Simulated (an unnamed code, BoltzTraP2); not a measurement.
# LuAs (invented, zincblende type): deformation potentials from strained cells

Wanted: volume and shear deformation potentials of LuAs (invented, zincblende type), with elastic constants from the same runs. The cell was relaxed beforehand at this level; its volume lies 34.6 % under that of the starting entry.

Calculated with the unnamed code; DFT LDA, scalar-relativistic, plane waves, PAW.

## (1) Set-up

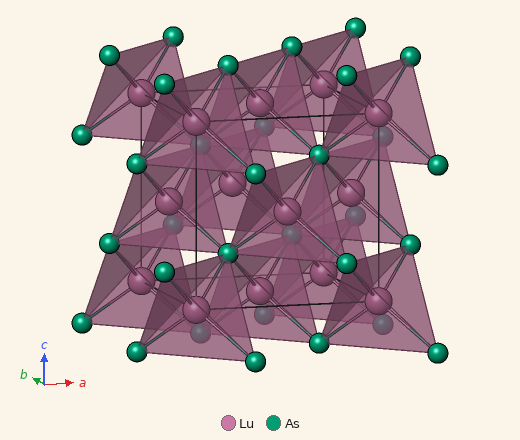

The starting structure, seen slightly off an axis (lutetium pink, arsenic teal). This picture shows the conventional cell, with its axes. Some periodic images of atoms are drawn too.

## (2) Tight relaxation

The runs that follow take small differences, which need a base closer to rest than an ordinary relaxation gives.

File input.yaml:

```yaml
crystal:
  lattice:
    - [0.0, 3.0979231816, 3.0979231816]
    - [3.0979231816, 0.0, 3.0979231816]
    - [3.0979231816, 3.0979231816, 0.0]
  atoms:
    - { symbol: Lu, position: [0.0, 0.0, 0.0] }
    - { symbol: As, position: [0.75, 0.75, 0.75] }
kpoints:
  mp_grid: { grid: [8, 8, 8] }
hamiltonian:
  xc: lda
scf:
  occupations: { method: fixed }
output:
  forces: true
  stress: true
  eigenvalues: true
relax:
  adjacent_minimum: "off"
  f_tol: 0.001
  max_steps: 60
  cell: { stress_tol: 0.01 }
```

Run with:

```bash
$ dft run input.yaml --threads 2 --pin off --max-ram 5120MiB --backend cpu --events-out ev --progress --plain --runs-dir out
```

Numbers of over 12 decimals in the logs are rounded to 6 here.

Output:

```text
Engine: dft, aarch64-unknown-linux-gnu
Pseudopotentials: kind: paw
Pseudopotential: Lu, paw, valence charge 25, recommended cutoff 420 eV (normal), Lu.paw
Pseudopotential: As, paw, valence charge 15, recommended cutoff 420 eV (normal), As.paw
Functional definition: SPW92
  exchange = slater_x
  correlation = pw_c
Crystal: 2 atoms, lattice volume = 59.462 Å³
Basis set: ecut = 420 eV, 1211 PW (Γ)
[...]
--- Relaxed structure (3 steps of the walk, 3 accepted, 1 SCFs on fresh bases) ---
  F+E_penalty+E_count = -19268.37173333 eV   max|allowed force component| = 1.261e-16 eV/Å   (the final SCF, on the basis selected at the relaxed cell)
  cell:  # Å, volume = 59.4203 Å³
    - [0, 3.097192, 3.097192]
    - [3.097192, 0, 3.097192]
    - [3.097192, 3.097192, 0]
  atoms:
    - { symbol: Lu, position: [0, 0, 0] }
    - { symbol: As, position: [0.75, 0.75, 0.75] }
[key lines of the parts left out:]
SCF converged after 6 iterations
Free energy (F): -19268.371733 eV
Fermi energy:    8.196917 eV
P = ⅓ Tr σ = -0.0002 GPa (-0.002 kbar)
```

Run time: 10 s. Hardware: 2 threads of Arm Neoverse V2, shared host; peak memory 0.37 GiB.

Little changed from the start: no atom moved by 0.005 Å and no cell edge by 0.1 %.

This step gave:

| Item | Value |
| --- | --- |
| free energy | -19268.3717 eV |
| pressure | -2.46e-4 GPa |
| energy per atom | -9634.1859 eV |
| volume per atom | 29.71 Å³ |
| VBM k | 0, -0.5, -0.5 |
| CBM k | 0, -0.5, -0.5 |
| gap on the ground-state mesh | 1.466 eV |
| direct gap on the ground-state mesh | 1.466 eV |

## (3) Curvature at the band edges

The curvature is taken from levels at small steps around each extremum, in 13 directions and at two step lengths.

File input.yaml:

```yaml
crystal:
  lattice:
    - [0.0, 3.0971923875, 3.0971923875]
    - [3.0971923875, 0.0, 3.0971923875]
    - [3.0971923875, 3.0971923875, 0.0]
  atoms:
    - { symbol: Lu, position: [0.0, 0.0, 0.0] }
    - { symbol: As, position: [0.75, 0.75, 0.75] }
kpoints:
  mp_grid: { grid: [8, 8, 8] }
hamiltonian:
  xc: lda
scf:
  occupations: { method: gaussian, width: 0.01 }
  n_extra_bands: 8
output:
  eigenvalues: true
  eigenstates:
    kpoints:
      - [0.0, -0.5, -0.5]
      - [0.0, -0.496056532, -0.496056532]
      - [0.003943468, -0.5, -0.496056532]
      - [0.003943468, -0.496056532, -0.5]
      - [0.002788453, -0.497211547, -0.494423094]
      - [-0.002788453, -0.497211547, -0.5]
      - [0.002788453, -0.494423094, -0.497211547]
      - [-0.002788453, -0.5, -0.497211547]
      [... 98 more points cut here ...]
checkpoint:
  read: start.run
  write: ck
  compress: false
  write_wavefunctions: false
  write_every: 100000
```

Output:

```text
[...]
Crystal: 2 atoms, lattice volume = 59.420 Å³
Basis set: ecut = 420 eV, 1211 PW (Γ)
Bands: 28, of which v1, the nominal top of the filled ones, is band 20 counted from 1 (19 counted from 0)
Symmetry: 24 space group operations
[...]
k-points: 29 of 512 (time reversal used)
[...]
--- Band table (eV; the first three rows and the last of 29) ---
  k-point 0: bands = [... 16 lower, 4.2094, 7.4352, 7.4352, 7.4352, 10.7826, 11.8231, 11.8231, 15.8729, ... 4 higher]
  k-point 1: bands = [... 16 lower, 4.2117, 7.0366, 7.4934, 7.4934, 11.4564, 11.7147, 11.7147, 15.2374, ... 4 higher]
  k-point 2: bands = [... 16 lower, 4.2151, 6.4068, 7.6168, 7.6168, 11.6427, 11.6427, 12.5789, 13.8034, ... 4 higher]
  k-point 28: bands = [... 16 lower, 4.2156, 6.5288, 6.6988, 8.0766, 9.8633, 11.7449, 12.4815, 13.2534, ... 4 higher]
[key lines of the parts left out:]
SCF converged after 2 iterations
Free energy (F): -19268.371733 eV
Fermi energy:    8.930030 eV
```

It took 9.5 s on 2 threads; peak memory 0.35 GiB.

This step gave:

| Item | Value |
| --- | --- |
| gap | 1.466 eV |
| least direct gap at the extrema | 1.466 eV |

Principal masses from central differences at 0.008 and 0.03 1/Å; none where several bands meet, where no mass tensor could be fitted or where the gap at the point is too small for a parabola. Band extrema:

| band | point | k1 | k2 | k3 | valleys in the zone | degeneracy | E - E_VBM (eV) | direct gap there (eV) | m1 (m_e) | m2 (m_e) | m3 (m_e) | DOS mass of one valley (m_e) | conductivity mass (m_e) | non-parabolicity (1/eV) |
| --- | --- | --- | --- | --- | --- | --- | --- | --- | --- | --- | --- | --- | --- | --- |
| conduction | X | 0 | -0.5 | -0.5 | 3 | 1 | 1.466 | 1.466 | 1.65 | 1.84 | 1.84 | 1.77 | 1.77 | - |
| valence | X | 0 | -0.5 | -0.5 | 3 | 2 | 0 | 1.466 | - | - | - | - | - | - |

The refined gap is 1.466 eV, within a few meV of the value on the ground-state mesh. Spin–orbit coupling is left out, and with these heavy atoms it can move the edges and change the masses.

## (4) Strained cell: uniform, +0.5 %

Uniform scaling of the cell gives the volume potentials and the stiffness against it.

The cell differs from the one that the last finished run ended in (a 4.380 → 4.402 Å, b 4.380 → 4.402 Å, c 4.380 → 4.402 Å).

File input.yaml:

```yaml
crystal:
  lattice:
    - [0.0, 3.1126783495, 3.1126783495]
    - [3.1126783495, 0.0, 3.1126783495]
    - [3.1126783495, 3.1126783495, 0.0]
  atoms:
    - { symbol: Lu, position: [0.0, 0.0, 0.0] }
    - { symbol: As, position: [0.75, 0.75, 0.75] }
kpoints:
  mp_grid: { grid: [6, 6, 6] }
hamiltonian:
  xc: lda
scf:
  occupations: { method: gaussian, width: 0.01 }
  n_extra_bands: 7
output:
  forces: true
  stress: true
  eigenvalues: true
  eigenstates:
    kpoints:
      - [0.0, 0.5, 0.5]
      - [0.5, 0.0, 0.5]
      - [0.5, 0.5, 0.0]
      - [0.0, 0.5, 0.5]
      - [0.5, 0.0, 0.5]
      - [0.5, 0.5, 0.0]
  write_potential: true
  volumetric_format: npy
```

Output:

```text
[...]
Crystal: 2 atoms, lattice volume = 60.316 Å³
Basis set: ecut = 420 eV, 1243 PW (Γ)
Bands: 27, of which v1, the nominal top of the filled ones, is band 20 counted from 1 (19 counted from 0)
Symmetry: 24 space group operations
[...]
k-points: 16 of 216 (time reversal used)
[...]
k-point 0: bands = [... 16 lower, 3.9854, 7.2746, 7.2746, 7.2746, 10.5387, 11.6219, 11.6219, 15.6250, ... 3 higher]
  k-point 1: bands = [... 16 lower, 3.9889, 6.6572, 7.3691, 7.3691, 11.4693, 11.4693, 11.6111, 14.5250, ... 3 higher]
  k-point 2: bands = [... 16 lower, 3.9883, 5.9449, 7.5183, 7.5183, 11.5749, 11.5749, 12.1996, 13.1736, ... 3 higher]
  k-point 15: bands = [... 16 lower, 3.9898, 5.9185, 7.1060, 7.9167, 9.6470, 11.4434, 12.3131, 12.9660, ... 3 higher]
[key lines of the parts left out:]
SCF converged after 6 iterations
Free energy (F): -19268.369193 eV
Fermi energy:    8.752187 eV
P = ⅓ Tr σ = -0.8614 GPa (-8.614 kbar)
```

The job ended after 2.7 s (2 threads; peak memory 0.33 GiB).

From the run's Fermi level; bands 1 to 20 are filled. Levels at the listed points:

| k1 | k2 | k3 | band 18 (eV) | band 19 (eV) | band 20 (eV) | band 21 (eV) | band 22 (eV) | band 23 (eV) |
| --- | --- | --- | --- | --- | --- | --- | --- | --- |
| 0 | 0.5 | 0.5 | -3.278 | -0.7441 | -0.7441 | 0.744 | 2.324 | 3.954 |
| 0.5 | 0 | 0.5 | -3.278 | -0.7441 | -0.7441 | 0.744 | 2.324 | 3.954 |
| 0.5 | 0.5 | 0 | -3.278 | -0.7441 | -0.7441 | 0.744 | 2.324 | 3.954 |
| 0 | 0.5 | 0.5 | -3.278 | -0.7441 | -0.7441 | 0.744 | 2.324 | 3.954 |
| 0.5 | 0 | 0.5 | -3.278 | -0.7441 | -0.7441 | 0.744 | 2.324 | 3.954 |
| 0.5 | 0.5 | 0 | -3.278 | -0.7441 | -0.7441 | 0.744 | 2.324 | 3.954 |

The pressure is -0.86 GPa.

The run ends at a pressure of -0.86 GPa.

## (5) Strained cell: uniform, -0.5 %

The same strain reversed: the difference of the two runs gives the linear term.

The cell differs from the one that the last finished run ended in (a 4.402 → 4.358 Å, b 4.402 → 4.358 Å, c 4.402 → 4.358 Å).

Changes to input.yaml since step 4:

```diff
@@ -2,5 +2,5 @@
   lattice:
-    - [0.0, 3.1126783495, 3.1126783495]
-    - [3.1126783495, 0.0, 3.1126783495]
-    - [3.1126783495, 3.1126783495, 0.0]
+    - [0.0, 3.0817064256, 3.0817064256]
+    - [3.0817064256, 0.0, 3.0817064256]
+    - [3.0817064256, 3.0817064256, 0.0]
   atoms:
```

Output:

```text
[...]
Crystal: 2 atoms, lattice volume = 58.533 Å³
Basis set: ecut = 420 eV, 1139 PW (Γ)
Bands: 27, of which v1, the nominal top of the filled ones, is band 20 counted from 1 (19 counted from 0)
Symmetry: 24 space group operations
[...]
k-points: 16 of 216 (time reversal used)
[...]
k-point 0: bands = [... 16 lower, 4.4379, 7.5991, 7.5991, 7.5991, 11.0309, 12.0278, 12.0278, 16.1240, ... 3 higher]
  k-point 1: bands = [... 16 lower, 4.4406, 6.9811, 7.6989, 7.6989, 11.8671, 11.8671, 12.1147, 15.0533, ... 3 higher]
  k-point 2: bands = [... 16 lower, 4.4412, 6.2644, 7.8556, 7.8556, 11.9789, 11.9789, 12.6570, 13.6935, ... 3 higher]
  k-point 15: bands = [... 16 lower, 4.4448, 6.2347, 7.4537, 8.2961, 9.9876, 11.8679, 12.7579, 13.4236, ... 3 higher]
[key lines of the parts left out:]
SCF converged after 6 iterations
Free energy (F): -19268.369155 eV
Fermi energy:    9.111644 eV
P = ⅓ Tr σ = 0.9144 GPa (9.144 kbar)
```

Wall time 2.5 s (2 threads); peak memory 0.32 GiB; 4.6 s of CPU time.

From the run's Fermi level; bands 1 to 20 are filled. Levels at the listed points:

| k1 | k2 | k3 | band 18 (eV) | band 19 (eV) | band 20 (eV) | band 21 (eV) | band 22 (eV) | band 23 (eV) |
| --- | --- | --- | --- | --- | --- | --- | --- | --- |
| 0 | 0.5 | 0.5 | -3.337 | -0.7216 | -0.7216 | 0.7216 | 2.397 | 4.047 |
| 0.5 | 0 | 0.5 | -3.337 | -0.7216 | -0.7216 | 0.7216 | 2.397 | 4.047 |
| 0.5 | 0.5 | 0 | -3.337 | -0.7216 | -0.7216 | 0.7216 | 2.397 | 4.047 |
| 0 | 0.5 | 0.5 | -3.337 | -0.7216 | -0.7216 | 0.7216 | 2.397 | 4.047 |
| 0.5 | 0 | 0.5 | -3.337 | -0.7216 | -0.7216 | 0.7216 | 2.397 | 4.047 |
| 0.5 | 0.5 | 0 | -3.337 | -0.7216 | -0.7216 | 0.7216 | 2.397 | 4.047 |

The pressure is 0.91 GPa.

The run ends at a pressure of 0.91 GPa.

## (6) Strained cell: along z, +0.5 %

A stretch along z lowers the symmetry: it can split degenerate edges and shift valleys on the z axis against those on x and y.

The cell differs from the one that the last finished run ended in (a 4.358 → 4.391 Å, b 4.358 → 4.391 Å, c 4.358 → 4.380 Å).

Changes to input.yaml since step 5:

```diff
@@ -2,5 +2,5 @@
   lattice:
-    - [0.0, 3.0817064256, 3.0817064256]
-    - [3.0817064256, 0.0, 3.0817064256]
-    - [3.0817064256, 3.0817064256, 0.0]
+    - [0.0, 3.0971923875, 3.1126783495]
+    - [3.0971923875, 0.0, 3.1126783495]
+    - [3.0971923875, 3.0971923875, 0.0]
   atoms:
```

Output:

```text
[...]
Crystal: 2 atoms, lattice volume = 59.717 Å³
Basis set: ecut = 420 eV, 1219 PW (Γ)
Bands: 27, of which v1, the nominal top of the filled ones, is band 20 counted from 1 (19 counted from 0)
Symmetry: 8 space group operations
[...]
k-points: 30 of 216 (time reversal used)
[...]
k-point 0: bands = [... 16 lower, 4.1345, 7.3759, 7.3844, 7.3844, 10.7007, 11.7376, 11.7744, 15.7622, ... 3 higher]
  k-point 1: bands = [... 16 lower, 4.1382, 6.7639, 7.4733, 7.4823, 11.5848, 11.6148, 11.7787, 14.6991, ... 3 higher]
  k-point 2: bands = [... 16 lower, 4.1380, 6.0500, 7.6207, 7.6383, 11.7026, 11.7136, 12.3506, 13.3449, ... 3 higher]
  k-point 29: bands = [... 16 lower, 4.1407, 5.5625, 8.1470, 8.1470, 9.5987, 11.2212, 12.8571, 12.9531, ... 3 higher]
[key lines of the parts left out:]
SCF converged after 6 iterations
Free energy (F): -19268.371340 eV
Fermi energy:    8.872886 eV
P = ⅓ Tr σ = -0.2947 GPa (-2.947 kbar)
```

Run time: 4.1 s. Hardware: 2 threads; peak memory 0.36 GiB; 7.7 s of CPU time.

From the run's Fermi level; bands 1 to 20 are filled. Levels at the listed points:

| k1 | k2 | k3 | band 18 (eV) | band 19 (eV) | band 20 (eV) | band 21 (eV) | band 22 (eV) | band 23 (eV) |
| --- | --- | --- | --- | --- | --- | --- | --- | --- |
| 0 | 0.5 | 0.5 | -3.294 | -0.7496 | -0.7422 | 0.7388 | 2.344 | 3.982 |
| 0.5 | 0 | 0.5 | -3.294 | -0.7496 | -0.7422 | 0.7388 | 2.344 | 3.982 |
| 0.5 | 0.5 | 0 | -3.31 | -0.7259 | -0.7259 | 0.7258 | 2.348 | 3.984 |
| 0 | 0.5 | 0.5 | -3.294 | -0.7496 | -0.7422 | 0.7388 | 2.344 | 3.982 |
| 0.5 | 0 | 0.5 | -3.294 | -0.7496 | -0.7422 | 0.7388 | 2.344 | 3.982 |
| 0.5 | 0.5 | 0 | -3.31 | -0.7259 | -0.7259 | 0.7258 | 2.348 | 3.984 |

At this level the gap is 1.45 eV on the k-mesh of the self-consistent run, which can miss the band edges.

## (7) Strained cell: along z, -0.5 %

The opposite sign, so that central differences cancel the even orders.

The cell differs from the one that the last finished run ended in (a 4.391 → 4.369 Å, b 4.391 → 4.369 Å, γ 59.8 → 60.2°).

Changes to input.yaml since step 6:

```diff
@@ -2,4 +2,4 @@
   lattice:
-    - [0.0, 3.0971923875, 3.1126783495]
-    - [3.0971923875, 0.0, 3.1126783495]
+    - [0.0, 3.0971923875, 3.0817064256]
+    - [3.0971923875, 0.0, 3.0817064256]
     - [3.0971923875, 3.0971923875, 0.0]
```

Output:

```text
[...]
Crystal: 2 atoms, lattice volume = 59.123 Å³
Basis set: ecut = 420 eV, 1163 PW (Γ)
Bands: 27, of which v1, the nominal top of the filled ones, is band 20 counted from 1 (19 counted from 0)
Symmetry: 8 space group operations
[...]
k-points: 30 of 216 (time reversal used)
[...]
k-point 0: bands = [... 16 lower, 4.2853, 7.4870, 7.4870, 7.4953, 10.8648, 11.8723, 11.9102, 15.9424, ... 3 higher]
  k-point 1: bands = [... 16 lower, 4.2888, 6.8719, 7.5832, 7.5923, 11.7186, 11.7462, 11.9465, 14.8752, ... 3 higher]
  k-point 2: bands = [... 16 lower, 4.2889, 6.1565, 7.7330, 7.7507, 11.8374, 11.8481, 12.5031, 13.5182, ... 3 higher]
  k-point 29: bands = [... 16 lower, 4.2918, 5.6841, 8.2475, 8.2475, 9.7285, 11.3603, 13.0045, 13.1083, ... 3 higher]
[key lines of the parts left out:]
SCF converged after 6 iterations
Free energy (F): -19268.371344 eV
Fermi energy:    8.993313 eV
P = ⅓ Tr σ = 0.2971 GPa (2.971 kbar)
```

The job ended after 4 s (2 threads; peak memory 0.35 GiB; 7.5 s of CPU time).

From the run's Fermi level; bands 1 to 20 are filled. Levels at the listed points:

| k1 | k2 | k3 | band 18 (eV) | band 19 (eV) | band 20 (eV) | band 21 (eV) | band 22 (eV) | band 23 (eV) |
| --- | --- | --- | --- | --- | --- | --- | --- | --- |
| 0 | 0.5 | 0.5 | -3.325 | -0.7294 | -0.7219 | 0.7219 | 2.371 | 4.014 |
| 0.5 | 0 | 0.5 | -3.325 | -0.7294 | -0.7219 | 0.7219 | 2.371 | 4.014 |
| 0.5 | 0.5 | 0 | -3.309 | -0.7458 | -0.7458 | 0.7352 | 2.367 | 4.011 |
| 0 | 0.5 | 0.5 | -3.325 | -0.7294 | -0.7219 | 0.7219 | 2.371 | 4.014 |
| 0.5 | 0 | 0.5 | -3.325 | -0.7294 | -0.7219 | 0.7219 | 2.371 | 4.014 |
| 0.5 | 0.5 | 0 | -3.309 | -0.7458 | -0.7458 | 0.7352 | 2.367 | 4.011 |

The run ends at a pressure of 0.30 GPa.

## (8) Strained cell: shear along [111], +0.5 %

A shear along [111] gives the trigonal potential and C44. The ions follow it, since the sublattices can shift against each other.

The cell differs from the one that the last finished run ended in (a 4.369 → 4.402 Å, b 4.369 → 4.402 Å, c 4.380 → 4.402 Å, α 59.9 → 59.3°, β 59.9 → 59.3°, γ 60.2 → 59.3°).

input.yaml, the sections that differ from step 7:

```yaml
crystal:
  lattice:
    - [0.0309719239, 3.1126783495, 3.1126783495]
    - [3.1126783495, 0.0309719239, 3.1126783495]
    - [3.1126783495, 3.1126783495, 0.0309719239]
  atoms:
    - { symbol: Lu, position: [0.0, 0.0, 0.0] }
    - { symbol: As, position: [0.75, 0.75, 0.75] }
relax:
  adjacent_minimum: "off"
  f_tol: 0.002
  max_steps: 30
# kpoints, hamiltonian, scf, output: as in step 7
```

Output:

```text
[...]
k-point 31: bands = [... 16 lower, 4.2108, 5.8282, 7.7819, 7.7819, 11.6092, 12.2099, 12.2099, 13.4785, ... 3 higher]
--- Relaxed structure (4 steps of the walk, 3 accepted, 0 SCFs on fresh bases) ---
  F+E_penalty+E_count = -19268.37101784 eV   max|allowed force component| = 4.841e-5 eV/Å
  atoms:
    - { symbol: Lu, position: [-0.00108433, -0.00108433, -0.00108433] }
    - { symbol: As, position: [0.751084, 0.751084, 0.751084] }
[key lines of the parts left out:]
SCF converged after 5 iterations
Free energy (F): -19268.371018 eV
Fermi energy:    8.947911 eV
P = ⅓ Tr σ = -0.0113 GPa (-0.113 kbar)
```

Wall time 15 s (2 threads); peak memory 0.37 GiB; 29 s of CPU time.

(Part 1 of 2 ends here.)

[Launcher and loader lines and one remark on files are left out of these logs.]

[Logs are printed without paths, hosts, clocks, repeated set-up lines and the standing remarks that a program may print on its own settings, such as how far it seeks lower states.]

[Hosts, paths, dates, database ids (printed as entryN), source tags and the programs' standing remarks are cut or masked in the printed files.]
